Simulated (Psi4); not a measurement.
**Geometry relaxation of CH₂FNOSi (part 1 of 4)**

CH₂FNOSi, computed with B3LYP/def2-TZVP, RKS, dispersion D3(BJ) (Psi4 1.11).

The geometry comes from this level: PBE0-D4/def2-TZVP (4 decimals).

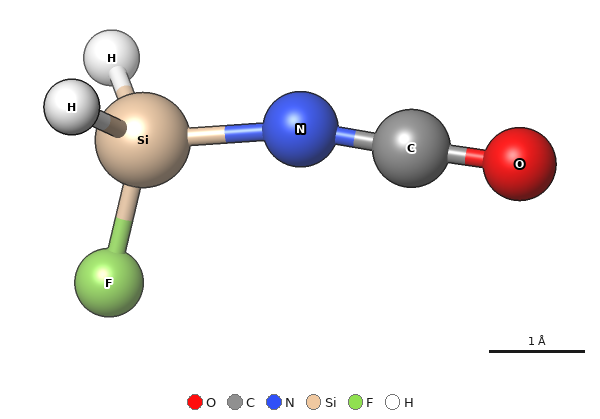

Figure 1. The starting structure (ball-and-stick view, seen at a tilt). Bond lengths as drawn: C–N 1.19 Å, C–O 1.16 Å, F–Si 1.59 Å, H–Si 1.47 to 1.48 Å and N–Si 1.69 Å.

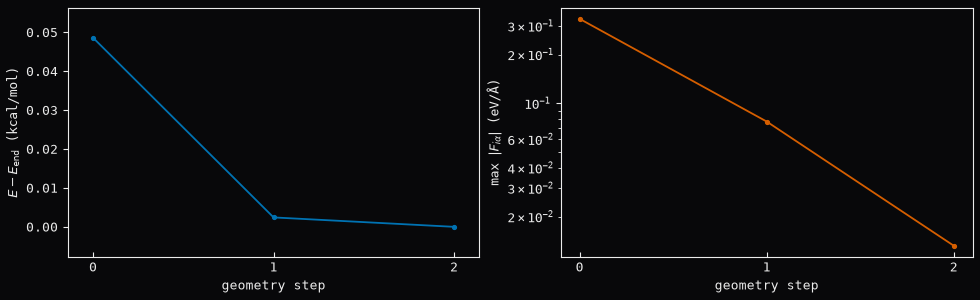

Figure 2. Progress of the relaxation, step by step (steps are counted from 0). The largest move after the best rigid fit is that of F5, 0.008 Å. By element the largest moves are F 0.008 Å, O 0.007 Å, H 0.005 Å, Si 0.003 Å, C 0.003 Å, N 0.002 Å. Among the contacts that change: Si4–F5 1.591 → 1.597 Å, Si4–H7 1.475 → 1.470 Å, Si4–H6 1.475 → 1.470 Å, N3–Si4 1.694 → 1.698 Å. Over 2 geometry steps the energy falls by 0.05 kcal/mol. Largest force component: 0.33 eV/Å at the start, 0.013 eV/Å at the end. (Atoms are counted from 1 in the order of the input.)

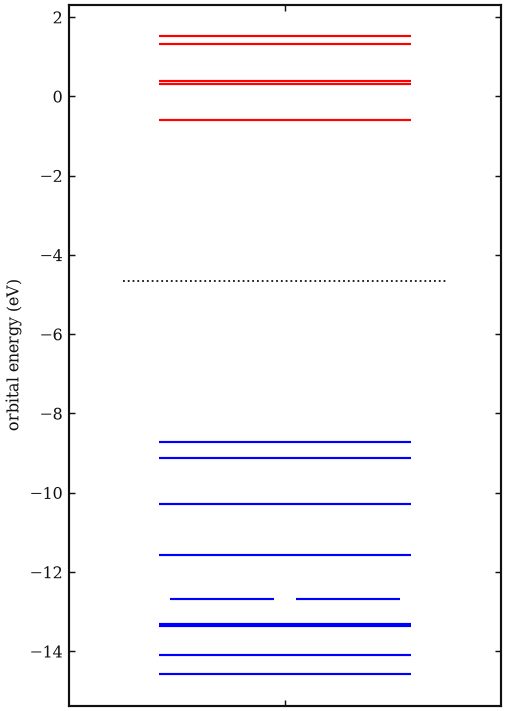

Figure 3. Orbital energies near the frontier; the dotted line parts filled from empty levels, and levels within 0.02 eV of each other stand side by side. Highest filled −8.73 eV, lowest empty −0.58 eV, 8.15 eV apart.

The input that produced these results follows, with the program's output.

The input (run.py):
```python
import psi4
from rdkit import Chem

psi4.set_memory(1600000000)
psi4.set_num_threads(1)
psi4.core.set_output_file('ch2fnosi.out', False)

rd = Chem.SDMolSupplier('ch2fnosi.sdf', removeHs=False, sanitize=False)[0]
xyz = rd.GetConformer().GetPositions()
atoms = '\n'.join(f'{a.GetSymbol()} {x:.4f} {y:.4f} {z:.4f}' for a, (x, y, z) in zip(rd.GetAtoms(), xyz))
mol = psi4.geometry('0 1\n' + atoms + '')

psi4.set_options(dict(geom_maxiter=60))

e_tot = psi4.optimize("b3lyp-d3bj2b/def2-TZVP")
print(f'b3lyp-d3bj2b/def2-TZVP energy: {e_tot:.10f} Eh')
print(mol.to_string(dtype='xyz', units='Angstrom'))
```

File ch2fnosi.sdf:
```

     RDKit          3D

  7  6  0  0  0  0  0  0  0  0999 V2000
   -0.5738   -2.9080   -0.5520 O   0  0  0  0  0  0  0  0  0  0  0  0
   -0.3069   -1.8169   -0.2561 C   0  0  0  0  0  0  0  0  0  0  0  0
   -0.0190   -0.7062    0.0761 N   0  0  0  0  0  0  0  0  0  0  0  0
    0.2121    0.9683    0.1889 Si  0  0  0  0  0  4  0  0  0  0  0  0
   -0.4202    1.6710   -1.0910 F   0  0  0  0  0  0  0  0  0  0  0  0
   -0.4903    1.4703    1.3848 H   0  0  0  0  0  0  0  0  0  0  0  0
    1.6593    1.2536    0.2037 H   0  0  0  0  0  0  0  0  0  0  0  0
  2  1  2  0
  3  2  2  0
  4  3  1  0
  5  4  1  0
  6  4  1  0
  7  4  1  0
M  END
$$$$
```

Run as:
```bash
python run.py
```

Output:
```
gradient() will perform analytic gradient computation.

   => Loading Basis Set <=

    Name: DEF2-TZVP
    Role: ORBITAL
    Keyword: BASIS

   => B3LYP-D3(BJ): Empirical Dispersion <=

        s6 =       1.000000
        s8 =       1.988900
        a1 =       0.398100
        a2 =       4.421100

         ---------------------------------------------------------
                                   SCF
                              RKS Reference
                        1 Threads,   1525 MiB Core
         ---------------------------------------------------------

  ==> Geometry <==

    Molecular point group: c1
    Full point group: C1

    Geometry (in Angstrom), charge = 0, multiplicity = 1:

       Center              X                  Y                   Z               Mass
    ------------   -----------------  -----------------  -----------------  -----------------
         O           -0.419959198292    -2.725303365267    -0.280777611830    15.994914619570
         C           -0.153059198292    -1.634203365267     0.015122388170    12.000000000000
         N            0.134840801708    -0.523503365267     0.347322388170    14.003074004430
         SI           0.365940801708     1.150996634733     0.460122388170    27.976926534650
         F           -0.266359198292     1.853696634733    -0.819777611830    18.998403162730
         H           -0.336459198292     1.652996634733     1.656022388170     1.007825032230
         H            1.813140801708     1.436296634733     0.474922388170     1.007825032230

  Running in c1 symmetry.

  Rotational constants: A =      0.49466  B =      0.06305  C =      0.05708 [cm^-1]
  Rotational constants: A =  14829.59271  B =   1890.31497  C =   1711.29137 [MHz]
  Nuclear repulsion =  204.922898825379804

  Charge       = 0
  Multiplicity = 1
  Electrons    = 46
  Nalpha       = 23
  Nbeta        = 23

  ==> Algorithm <==

  SCF Algorithm Type is DF.
  DIIS enabled.
  MOM disabled.
  Fractional occupation disabled.
  Guess Type is SAD.
  Energy threshold   = 1.00e-08
  Density threshold  = 1.00e-08
  Integral threshold = 1.00e-12

  ==> Primary Basis <==

  Basis Set: DEF2-TZVP
    Blend: DEF2-TZVP
    Number of shells: 65
    Number of basis functions: 173
    Number of Cartesian functions: 198
    Spherical Harmonics?: true
    Max angular momentum: 3

  ==> DFT Potential <==

   => LibXC <=

    Version 7.1.2

   => Composite Functional: B3LYP-D3BJ2B <=

    B3LYP-d3bj2b Hyb-GGA Exchange-Correlation Functional

    Deriv               =              1
    GGA                 =           TRUE
    Meta                =          FALSE

    Exchange Hybrid     =           TRUE
    MP2 Hybrid          =          FALSE

   => Exchange Functionals <=

    0.0800   Slater exchange
    0.7200         Becke 88

   => Exact (HF) Exchange <=

    0.2000               HF

   => Correlation Functionals <=

    0.1900   Vosko, Wilk & Nusair (VWN5_RPA)
    0.8100   Lee, Yang & Parr

   => LibXC Density Thresholds  <==

    XC_HYB_GGA_XC_B3LYP:  1.00E-15

   => Molecular Quadrature <=

    Radial Scheme          =       TREUTLER
    Pruning Scheme         =           NONE
    Nuclear Scheme         =       TREUTLER

    Blocking Scheme        =         OCTREE
    BS radius alpha        =              1
    Pruning alpha          =              1
    Radial Points          =             75
    Spherical Points       =            302
    Total Points           =         152143
    Total Blocks           =           1212
    Max Points             =            256
    Max Functions          =            163
    Weights Tolerance      =       1.00E-15

   => Loading Basis Set <=

    Name: (DEF2-TZVP AUX)
    Role: JKFIT
    Keyword: DF_BASIS_SCF

  ==> Integral Setup <==

  DFHelper Memory: AOs need 0.104 GiB; user supplied 0.600 GiB.
  SCF_SUBTYPE=INCORE selected. In-core MEM_DF algorithm will be used.
  Using in-core AOs.

  ==> MemDFJK: Density-Fitted J/K Matrices <==

    J tasked:                   Yes
    K tasked:                   Yes
    wK tasked:                   No
    Memory [MiB]:               614
    Algorithm:                 Core
    Schwarz Cutoff:           1E-12
    Mask sparsity (%):       7.9588
    Fitting Condition:        1E-10

   => Auxiliary Basis Set <=

  Basis Set: (DEF2-TZVP AUX)
    Blend: DEF2-UNIVERSAL-JKFIT
    Number of shells: 150
    Number of basis functions: 470
    Number of Cartesian functions: 563
    Spherical Harmonics?: true
    Max angular momentum: 4

  Cached 100.0% of DFT collocation blocks in 0.518 [GiB].

  Minimum eigenvalue in the overlap matrix is 1.5121880599E-04.
  Reciprocal condition number of the overlap matrix is 2.4788848622E-05.
    Using symmetric orthogonalization.

  ==> Pre-Iterations <==

  SCF Guess: Superposition of Atomic Densities via on-the-fly atomic UHF (no occupation information).

   -------------------------
    Irrep   Nso     Nmo
   -------------------------
     A        173     173
   -------------------------
    Total     173     173
   -------------------------

  ==> Iterations <==

                           Total Energy        Delta E     RMS |[F,P]|

   @DF-RKS iter SAD:  -558.27179480967061   -5.58272e+02   0.00000e+00
   @DF-RKS iter   1:  -558.59399840534729   -3.22204e-01   5.35293e-03 DIIS/ADIIS
   @DF-RKS iter   2:  -558.29227633660093    3.01722e-01   7.11143e-03 DIIS/ADIIS
   @DF-RKS iter   3:  -558.86537884024426   -5.73103e-01   1.31974e-03 DIIS/ADIIS
   @DF-RKS iter   4:  -558.88121349390917   -1.58347e-02   7.32202e-04 DIIS/ADIIS
   @DF-RKS iter   5:  -558.88655257788173   -5.33908e-03   2.16284e-04 DIIS/ADIIS
   @DF-RKS iter   6:  -558.88708829367772   -5.35716e-04   4.08982e-05 DIIS
   @DF-RKS iter   7:  -558.88710893505095   -2.06414e-05   5.99012e-06 DIIS
   @DF-RKS iter   8:  -558.88710940171086   -4.66660e-07   1.52356e-06 DIIS
   @DF-RKS iter   9:  -558.88710941846682   -1.67560e-08   8.35994e-07 DIIS
   @DF-RKS iter  10:  -558.88710942496016   -6.49334e-09   8.74326e-08 DIIS
   @DF-RKS iter  11:  -558.88710942504918   -8.90168e-11   1.08254e-08 DIIS
   @DF-RKS iter  12:  -558.88710942505463   -5.45697e-12   2.48592e-09 DIIS
  Energy and wave function converged.

  ==> Post-Iterations <==

   Electrons on quadrature grid:
      Ntotal   =   45.9999864326 ; deviation = -1.357e-05

    Orbital Energies [Eh]
    ---------------------

    Doubly Occupied:

       1A    -66.181036     2A    -24.689250     3A    -19.190019
       4A    -14.347068     5A    -10.329033     6A     -5.336947
       7A     -3.697124     8A     -3.695259     9A     -3.693231
      10A     -1.206361    11A     -1.129109    12A     -0.958075
      13A     -0.649172    14A     -0.535917    15A     -0.518548
      16A     -0.492028    17A     -0.490298    18A     -0.466960
      19A     -0.466586    20A     -0.424472    21A     -0.377163
      22A     -0.335525    23A     -0.320562

    Virtual:

      24A     -0.020409    25A      0.011768    26A      0.015253
      27A      0.049043    28A      0.055526    29A      0.071075
      30A      0.098399    31A      0.146799    32A      0.150701
      33A      0.177132    34A      0.186265    35A      0.207628
      36A      0.242108    37A      0.252304    38A      0.278666
      39A      0.307513    40A      0.314299    41A      0.333409
      42A      0.365651    43A      0.406413    44A      0.443780
      45A      0.459796    46A      0.493069    47A      0.495944
      48A      0.515313    49A      0.552763    50A      0.594202
      51A      0.608602    52A      0.609124    53A      0.624024
      54A      0.641486    55A      0.665682    56A      0.668595
      57A      0.762709    58A      0.824868    59A      0.862539
      60A      0.887446    61A      0.891210    62A      0.923441
      63A      0.949116    64A      0.951408    65A      0.978596
      66A      0.987250    67A      1.026354    68A      1.080014
      69A      1.113524    70A      1.139959    71A      1.143132
      72A      1.215823    73A      1.252159    74A      1.257437
      75A      1.273255    76A      1.322136    77A      1.322541
      78A      1.373659    79A      1.418476    80A      1.502811
      81A      1.510556    82A      1.583146    83A      1.598590
      84A      1.614179    85A      1.711231    86A      1.762362
      87A      1.828209    88A      1.845946    89A      1.865036
      90A      1.868842    91A      1.959440    92A      1.976101
      93A      2.005079    94A      2.028660    95A      2.102912
      96A      2.116277    97A      2.233896    98A      2.285242
      99A      2.299570   100A      2.391467   101A      2.400047
     102A      2.464860   103A      2.494432   104A      2.518430
     105A      2.562794   106A      2.587413   107A      2.589148
     108A      2.649182   109A      2.759405   110A      2.832483
     111A      2.845420   112A      2.884469   113A      2.894546
     114A      2.900599   115A      2.915876   116A      2.931172
     117A      3.022378   118A      3.189359   119A      3.212768
     120A      3.289618   121A      3.295332   122A      3.360600
     123A      3.588067   124A      3.669029   125A      3.690264
     126A      3.738197   127A      3.907768   128A      3.908715
     129A      4.023810   130A      4.389996   131A      4.391810
     132A      4.410947   133A      4.568222   134A      4.590319
     135A      4.732515   136A      4.985795   137A      4.996749
     138A      5.110476   139A      5.110488   140A      5.419206
     141A      5.457564   142A      5.549823   143A      5.625997
     144A      5.628075   145A      5.872903   146A      6.124395
     147A      6.236047   148A      6.269679   149A      6.271237
     150A      6.528629   151A      6.541210   152A      6.560390
     153A      6.823778   154A      6.823886   155A      6.848416
     156A      6.850714   157A      6.864552   158A      6.879056
     159A      6.899673   160A      6.929275   161A      7.123371
     162A      7.202241   163A      7.279170   164A      8.292901
     165A      8.310964   166A      8.544306   167A      8.571154
     168A      8.746628   169A     11.467004   170A     23.974838
     171A     32.674048   172A     44.114757   173A     56.849487

    Final Occupation by Irrep:
              A
    DOCC [    23 ]
    NA   [    23 ]
    NB   [    23 ]

  @DF-RKS Final Energy:  -558.88710942505463

   => Energetics <=

    Nuclear Repulsion Energy =            204.9228988253798036
    One-Electron Energy =               -1177.7972856485162083
    Two-Electron Energy =                 456.9462032952353638
    DFT Exchange-Correlation Energy =     -42.9506112613005939
    Empirical Dispersion Energy =          -0.0083146358529111
    VV10 Nonlocal Energy =                  0.0000000000000000
    Total Energy =                       -558.8871094250546321

Computation Completed

Properties will be evaluated at   0.000000,   0.000000,   0.000000 [a0]

Properties computed using the SCF density matrix

 Multipole Moments:

 ------------------------------------------------------------------------------------
     Multipole            Electronic (a.u.)      Nuclear  (a.u.)        Total (a.u.)
 ------------------------------------------------------------------------------------

 L = 1.  Multiply by 2.5417464519 to convert [e a0] to [Debye]
 Dipole X            :         -1.3414489            1.6411834            0.2997346
 Dipole Y            :         -0.7482262            1.1609442            0.4127179
 Dipole Z            :         -2.3069223            2.7787097            0.4717874
 Magnitude           :                                                    0.6948095

 ------------------------------------------------------------------------------------

	total time  =         12 seconds =       0.20 minutes

         ------------------------------------------------------------
                                   SCF GRAD
         ------------------------------------------------------------

  ==> Geometry <==

    Molecular point group: c1
    Full point group: C1

    Geometry (in Angstrom), charge = 0, multiplicity = 1:

       Center              X                  Y                   Z               Mass
    ------------   -----------------  -----------------  -----------------  -----------------
         O           -0.419959198292    -2.725303365267    -0.280777611830    15.994914619570
         C           -0.153059198292    -1.634203365267     0.015122388170    12.000000000000
         N            0.134840801708    -0.523503365267     0.347322388170    14.003074004430
         SI           0.365940801708     1.150996634733     0.460122388170    27.976926534650
         F           -0.266359198292     1.853696634733    -0.819777611830    18.998403162730
         H           -0.336459198292     1.652996634733     1.656022388170     1.007825032230
         H            1.813140801708     1.436296634733     0.474922388170     1.007825032230

  Nuclear repulsion =  204.922898825379804

  ==> Basis Set <==

  Basis Set: DEF2-TZVP
    Blend: DEF2-TZVP
    Number of shells: 65
    Number of basis functions: 173
    Number of Cartesian functions: 198
    Spherical Harmonics?: true
    Max angular momentum: 3

  ==> DFJKGrad: Density-Fitted SCF Gradients <==

    Gradient:                    1
    J tasked:                  Yes
    K tasked:                  Yes
    wK tasked:                  No
    Integrals threads:           1
    Memory [MiB]:             1144
    Schwarz Cutoff:          1E-12
    Fitting Condition:       1E-10

   => Auxiliary Basis Set <=

  Basis Set: (DEF2-TZVP AUX)
    Blend: DEF2-UNIVERSAL-JKFIT
    Number of shells: 150
    Number of basis functions: 470
    Number of Cartesian functions: 563
    Spherical Harmonics?: true
    Max angular momentum: 4

   => Molecular Quadrature <=

    Radial Scheme          =       TREUTLER
    Pruning Scheme         =           NONE
    Nuclear Scheme         =       TREUTLER

    Blocking Scheme        =         OCTREE
    BS radius alpha        =              1
    Pruning alpha          =              1
    Radial Points          =             75
    Spherical Points       =            302
    Total Points           =         152143
    Total Blocks           =           1212
    Max Points             =            256
    Max Functions          =            163
    Weights Tolerance      =       1.00E-15

  -Total Gradient:
     Atom            X                  Y                   Z
    ------   -----------------  -----------------  -----------------
       1        0.001590855067     0.006457768578     0.001770422257
       2       -0.000975233101    -0.003829440686    -0.001115569668
       3       -0.000265082018    -0.000360382386    -0.000442934316
       4       -0.002840370153    -0.001112512071    -0.004881875584
       5        0.001711903545    -0.002009591058     0.003472420137
       6       -0.000925261051     0.000493874726     0.001433391750
       7        0.001799342147     0.000226525887    -0.000046232948

	total time  =          3 seconds =       0.05 minutes

    			-----------------------------------------

    			 OPTKING 3.0: for geometry optimizations

    			        with contributions from

    			-----------------------------------------

	                            ===> Fragment 1 <==
```

Cost: the Psi4 run behind this (7 atoms in its input) needed 37 s (wall time) on one thread of AMD EPYC 7R43 (Zen 3). The host was shared, so the time is rough.
